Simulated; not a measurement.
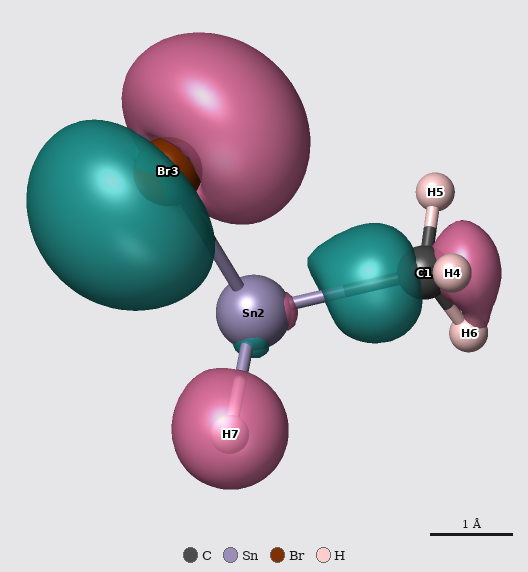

Figure 1: CH₄BrSn (doublet). The HOMO−1 (α) at ±0.1 Å⁻³ᐟ² (teal and pink are the two phases), seen at a tilt.

Geometry: PBE0-D4/def2-TZVP; core potentials replace the inner electrons of Sn.

Computed with UKS PBE0-D4/def2-TZVPP.

```xyz
7

C    -0.8078    0.5639   -0.1817
Sn    0.5866   -1.0747   -0.3002
Br    1.3446   -1.4440    2.0599
H    -0.2826    1.4080    0.2679
H    -1.6515    0.2771    0.4431
H    -1.1529    0.8263   -1.1816
H     2.0247   -0.6246   -1.1530
```

Q: Describe this orbital and give its energy.

A: Its weight (Hirshfeld) is mainly on Br3 (about 80 %) and Sn2 (about 10 %); largely a lone pair of Br3. Its energy is −7.99 eV.

Time and hardware: a run of the PBE0-D4/def2-TZVPP single point behind this (7 atoms in its input) took 6 s of wall time on 2 threads of AMD EPYC 7R13. The host was shared with other jobs. The program was a development build.
